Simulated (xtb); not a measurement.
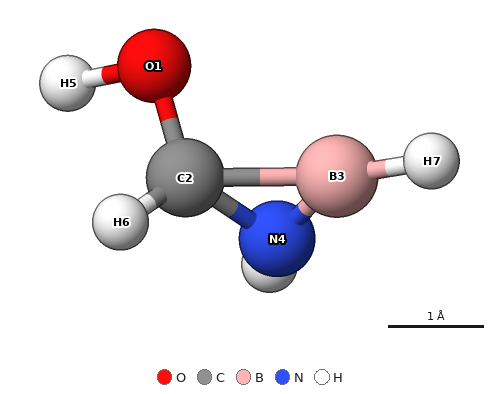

**Figure 1.** The structure as given in the input (ball-and-stick view, seen at a tilt; atoms are numbered from 1 in the order of the input).

**Energy and gradient calculation, with input and output: CH$_{4}$BNO**

System: CH$_{4}$BNO, SMILES OC1BN1.
Method: GFN1-xTB, GBSA solvent dmso (xtb 6.7.1).

The input (mol.json)
```
{"schema_name": "qcschema_molecule", "schema_version": 2, "symbols": ["O", "C", "B", "N", "H", "H", "H", "H"], "geometry": [-0.33281857, 1.86682453, -1.87329118, -0.18623818, 0.96527588, 0.29884318, 1.81314308, -1.2825061, 0.08782691, -0.25771707, -1.51080391, 0.77470456, -2.55726999, 2.28150792, -1.99520497, -0.40190884, 2.33151575, 1.66112973, 3.86476582, -2.0343034, 0.09418773, -2.23222576, -2.89755486, 0.30078582], "molecular_charge": 0, "molecular_multiplicity": 1}
```

Machine: 1 thread of Arm Neoverse V1, 24 GiB of memory available, shared host.

Run as:
```bash
xtb mol.json --grad --cma --gbsa dmso --gfn1 > xtb.out 2> xtb.err
```

Log
```
* xtb version 6.7.1
########################################################################
[ERROR] Program stopped due to fatal error
-3- reading geometry input 'mol.json' failed
-2- JSON support not enabled
-1- prog_main_parseArguments: The use of '--gfn1' is discouraged, please use '--gfn 1' next time
########################################################################
```

What the run reported

- outcome: refused by the program

The program refused the input.

Timing: the xtb run behind this (8 atoms in its input) lasted 0.02 s of wall time on one thread of Arm Neoverse V1. The machine was shared, so the time is rough.
